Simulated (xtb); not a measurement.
## Molecular dynamics, with input and output: SiNH3OF (part 1 of 2)

SiNH3OF, multiplicity 2, SMILES N[SiH]([O])F, computed with GFN2-xTB, ALPB solvent ether (xtb 6.7.1).

The dynamics carries a metadynamics bias. The geometry was optimised with GFN2-xTB.

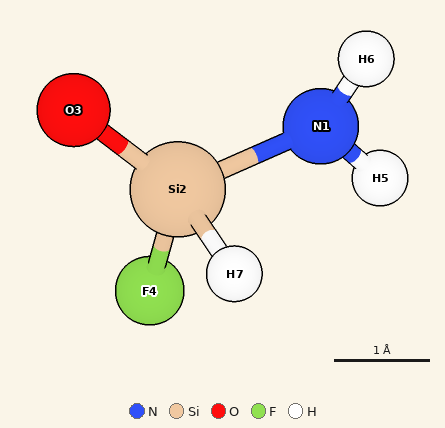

Figure 1. The structure as given in the input (ball-and-stick view, seen at a tilt; atoms are numbered from 1 in the order of the input).

**Input (mol.sdf)**
```

     RDKit          3D

  7  6  0  0  0  0  0  0  0  0999 V2000
   -0.6901    0.7658   -0.0761 N   0  0  0  0  0  0  0  0  0  0  0  0
    0.3507   -0.5949    0.2569 Si  0  0  1  0  0  4  0  0  0  0  0  0
    0.8482   -0.9550    1.6489 O   0  0  0  0  0  1  0  0  0  0  0  0
   -0.2914   -1.6788   -0.7425 F   0  0  0  0  0  0  0  0  0  0  0  0
   -1.1374    0.8730   -0.9721 H   0  0  0  0  0  0  0  0  0  0  0  0
   -0.5434    1.6430    0.3913 H   0  0  0  0  0  0  0  0  0  0  0  0
    1.5246   -0.1211   -0.5523 H   0  0  0  0  0  0  0  0  0  0  0  0
  2  1  1  0
  3  2  1  0
  4  2  1  0
  5  1  1  0
  6  1  1  0
  2  7  1  6
M  RAD  1   3   2
M  END
$$$$
```

**File xtb.inp**
```
$md
   temp=298.15
   time=0.3
   step=2
   dump=12
   hmass=4
   shake=2
$metadyn
   kpush=0.014
   alp=0.6
$wall
   potential=logfermi
   sphere: 6.3, all
$end
```

Machine: 1 thread of Arm Neoverse N1, 16 GiB of memory available, shared host.

Launch command:
```bash
xtb mol.sdf --gfn 2 --chrg 0 --uhf 1 --metadyn 10 --alpb ether -I xtb.inp > mol.out
```

**Output**
```
* xtb version 6.7.1
   ID    Z sym.   atoms
    1    7 N      1
    2   14 Si     2
    3    8 O      3
    4    9 F      4
    5    1 H      5-7
spherical wallpotential with radius    3.3338167 Å

           -------------------------------------------------
          |                Calculation Setup                |
           -------------------------------------------------

          program call               : xtb mol.sdf --gfn 2 --chrg 0 --uhf 1 --metadyn 10 --alpb ether -I xtb.inp
          coordinate file            : mol.sdf
          omp threads                :                     1

           -------------------------------------------------
          |                 G F N 2 - x T B                 |
           -------------------------------------------------

      * Hamiltonian:
        H0-scaling (s, p, d)           1.850000    2.230000    2.230000
        zeta-weighting                 0.500000
      * Dispersion:
        s8                             2.700000
        a1                             0.520000
        a2                             5.000000
        s9                             5.000000
      * Repulsion:
        kExp                           1.500000    1.000000
        rExp                           1.000000
      * Coulomb:
        alpha                          2.000000
        third order                    shell-resolved
        anisotropic                    true
        a3                             3.000000
        a5                             4.000000
        cn-shift                       1.200000
        cn-exp                         4.000000
        max-rad                        5.000000

      * Solvation model:               ALPB
        Solvent                        ether
        Parameter file                 internal GFN2-xTB/ALPB
        Dielectric constant                4.3300E+00
        Reference state                gsolv [1 M gas/solution]
        Free energy shift                  4.9534E-03 Eh       3.1083E+00 kcal/mol
        Temperature                        2.9815E+02 K
        Density                            7.1300E-01 kg/L
        Solvent mass                       7.4120E+01 g/mol
        Interaction kernel             P16
        Born radius scaling (c1)           1.5847E+00
        Born radii integrator          GBOBC
        Born offset                        0.0000E+00 a0       0.0000E+00 AA
        H-bond correction              true
        Ion screening                  false
        Surface tension                    1.0000E-05 Eh       1.5569E+01 dyn/cm
        Grid points                               230 per atom

          ...................................................
          :                      SETUP                      :
          :.................................................:
          :  # basis functions                  25          :
          :  # atomic orbitals                  24          :
          :  # shells                           12          :
          :  # electrons                        25          :
          :  max. iterations                   250          :
          :  Hamiltonian                  GFN2-xTB          :
          :  restarted?                      false          :
          :  GBSA solvation                   true          :
          :  PC potential                    false          :
          :  electronic temp.          300.0000000     K    :
          :  accuracy                    1.0000000          :
          :  -> integral cutoff          0.2500000E+02      :
          :  -> integral neglect         0.1000000E-07      :
          :  -> SCF convergence          0.1000000E-05 Eh   :
          :  -> wf. convergence          0.1000000E-03 e    :
          :  Broyden damping             0.4000000          :
          :  net charge                          0          :
          :  unpaired electrons                  1          :
          ...................................................

 iter      E             dE          RMSdq      gap      omega  full diag
   1    -14.9548938 -0.149549E+02  0.853E+00    7.09       0.0  T
   2    -15.0523811 -0.974873E-01  0.672E+00    7.93       1.0  T
   3    -15.1263542 -0.739731E-01  0.400E+00    8.02       1.0  T
   4    -15.1156130  0.107412E-01  0.277E+00    7.81       1.0  T
   5    -15.1257460 -0.101330E-01  0.147E+00    8.02       1.0  T
   6    -15.1264949 -0.748898E-03  0.115E+00    7.96       1.0  T
   7    -15.1279330 -0.143816E-02  0.946E-01    7.97       1.0  T
   8    -15.1317407 -0.380763E-02  0.453E-01    8.01       1.0  T
   9    -15.1325730 -0.832317E-03  0.254E-01    7.99       1.0  T
  10    -15.1329197 -0.346688E-03  0.579E-02    8.00       1.0  T
  11    -15.1329328 -0.131226E-04  0.254E-02    8.00       1.5  T
  12    -15.1329344 -0.163605E-05  0.137E-02    8.00       2.8  T
  13    -15.1329353 -0.849703E-06  0.843E-04    8.00      44.8  T
  14    -15.1329353 -0.172581E-08  0.404E-04    8.00      93.5  T

   *** convergence criteria satisfied after 14 iterations ***

         #    Occupation            Energy/Eh            Energy/eV
      -------------------------------------------------------------
         1        2.0000           -0.8445783             -22.9821
       ...           ...                  ...                  ...
         7        2.0000           -0.5091721             -13.8553
         8        2.0000           -0.5034739             -13.7002
         9        2.0000           -0.4792968             -13.0423
        10        2.0000           -0.4665271             -12.6948
        11        2.0000           -0.4450455             -12.1103
        12        2.0000           -0.4419757             -12.0268
        13        1.0000           -0.4155280             -11.3071 (HOMO)
        14                         -0.1215462              -3.3074 (LUMO)
        15                         -0.1016246              -2.7653
        16                         -0.0498629              -1.3568
        17                          0.0121239               0.3299
        18                          0.0742221               2.0197
       ...                                ...                  ...
        24                          0.9740075              26.5041
      -------------------------------------------------------------
                  HL-Gap            0.2939818 Eh            7.9997 eV
             Fermi-level           -0.3486353 Eh           -9.4868 eV

 SCC (total)                   0 d,  0 h,  0 min,  0.005 sec
 SCC setup                      ...        0 min,  0.000 sec (  4.689%)
 Dispersion                     ...        0 min,  0.000 sec (  0.604%)
 classical contributions        ...        0 min,  0.000 sec (  0.148%)
 integral evaluation            ...        0 min,  0.001 sec ( 11.601%)
 iterations                     ...        0 min,  0.003 sec ( 59.016%)
 molecular gradient             ...        0 min,  0.001 sec ( 22.032%)
 printout                       ...        0 min,  0.000 sec (  1.630%)

         :::::::::::::::::::::::::::::::::::::::::::::::::::::
         ::                     SUMMARY                     ::
         :::::::::::::::::::::::::::::::::::::::::::::::::::::
         :: total energy             -15.029757406087 Eh    ::
         :: w/o Gsasa/hb/shift       -15.026397117401 Eh    ::
         :: gradient norm              0.009279873167 Eh/a0 ::
         :: HOMO-LUMO gap              7.999651724358 eV    ::
         ::.................................................::
         :: SCC energy               -15.132934634934 Eh    ::
         :: -> isotropic ES            0.068051543649 Eh    ::
         :: -> anisotropic ES          0.006159681694 Eh    ::
         :: -> anisotropic XC         -0.000867997422 Eh    ::
         :: -> dispersion             -0.002940197470 Eh    ::
         :: -> Gsolv                  -0.009895586608 Eh    ::
         ::    -> Gelec               -0.006535297922 Eh    ::
         ::    -> Gsasa               -0.004973950997 Eh    ::
         ::    -> Ghb                 -0.003339775266 Eh    ::
         ::    -> Gshift               0.004953437577 Eh    ::
         :: repulsion energy           0.103177228080 Eh    ::
         :: add. restraining           0.000000000767 Eh    ::
         :: total charge               0.000000000004 e     ::
         :::::::::::::::::::::::::::::::::::::::::::::::::::::

           -------------------------------------------------
          |                Property Printout                |
           -------------------------------------------------

    * Orbital Energies and Occupations

         #    Occupation            Energy/Eh            Energy/eV
      -------------------------------------------------------------
         1        2.0000           -0.8445783             -22.9821
         2        2.0000           -0.7147337             -19.4489
         3        2.0000           -0.6248437             -17.0029
         4        2.0000           -0.5867892             -15.9673
         5        2.0000           -0.5412088             -14.7270
         6        2.0000           -0.5134145             -13.9707
         7        2.0000           -0.5091721             -13.8553
         8        2.0000           -0.5034739             -13.7002
         9        2.0000           -0.4792968             -13.0423
        10        2.0000           -0.4665271             -12.6948
        11        2.0000           -0.4450455             -12.1103
        12        2.0000           -0.4419757             -12.0268
        13        1.0000           -0.4155280             -11.3071 (HOMO)
        14                         -0.1215462              -3.3074 (LUMO)
        15                         -0.1016246              -2.7653
        16                         -0.0498629              -1.3568
        17                          0.0121239               0.3299
        18                          0.0742221               2.0197
        19                          0.0840388               2.2868
        20                          0.2283042               6.2125
        21                          0.3712727              10.1028
        22                          0.6292429              17.1226
        23                          0.8740704              23.7847
        24                          0.9740075              26.5041
      -------------------------------------------------------------
                  HL-Gap            0.2939818 Eh            7.9997 eV
             Fermi-level           -0.3486353 Eh           -9.4868 eV

     #   Z          covCN         q      C6AA      α(0)
     1   7          2.540    -0.352    29.095     8.011
     2  14          3.201     0.548   137.765    24.666
     3   8          0.771    -0.427    22.276     6.326
     4   9          0.705    -0.302    12.353     4.150
     5   1          0.861     0.232     0.958     1.533
     6   1          0.861     0.213     1.044     1.600
     7   1          0.905     0.089     1.890     2.151

 Mol. C6AA /au·bohr⁶  :        792.232754
 Mol. C8AA /au·bohr⁸  :      28430.533890
 Mol. α(0) /au        :         48.436923

Wiberg/Mayer (AO) data.
largest (>0.10) Wiberg bond orders for each atom

 ---------------------------------------------------------------------------
     #   Z sym  total        # sym  WBO       # sym  WBO       # sym  WBO
```

Timing: the xtb run behind this (7 atoms in its input) needed 0.52 s on one thread of Arm Neoverse N1. The machine was shared with other jobs, which can slow a run.
